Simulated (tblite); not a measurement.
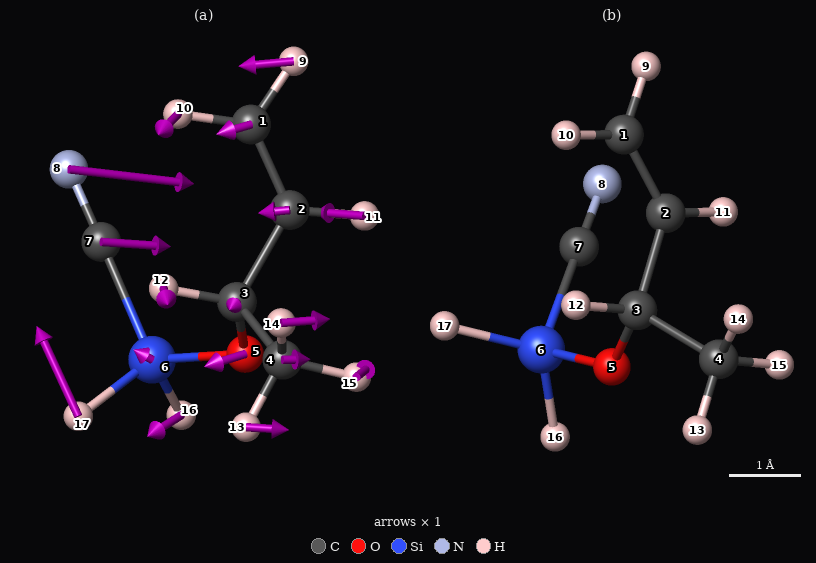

The structure of C5H9NOSi before (left) and after (right) a relaxation, at one scale. The purple arrows give the displacements, at their true length.

The picture is a ball-and-stick view, seen from a free direction.

Computed with tblite, GFN2-xTB geometry optimisation, gas phase. 

**What changed between the two?**

After 169 geometry steps the energy has fallen by 6.84 kcal/mol. The atom that moves furthest after the best rigid fit is N8 (1.94 Å). Largest moves by element: N 1.94 Å, H 1.42 Å, C 1.08 Å, O 0.70 Å, Si 0.33 Å. Some distances before and after: O5–Si6 1.667 → 1.609 Å, Si6–H16 1.497 → 1.453 Å, C7–N8 1.167 → 1.146 Å, Si6–H17 1.483 → 1.465 Å. Bond angles that change, for instance: C3–O5–Si6 118.8° → 132.4°, H16–Si6–H17 106.5° → 117.4°, O5–Si6–H16 107.4° → 100.4°. Among other motions, groups turn about C3–O5 by about 55°.

Timing: the GFN2-xTB geometry optimisation behind this (17 atoms in its input) took 1.9 s of wall time on one thread of Arm Neoverse N1, with a peak memory of 0.18 GiB. The host was shared, so the time is rough.
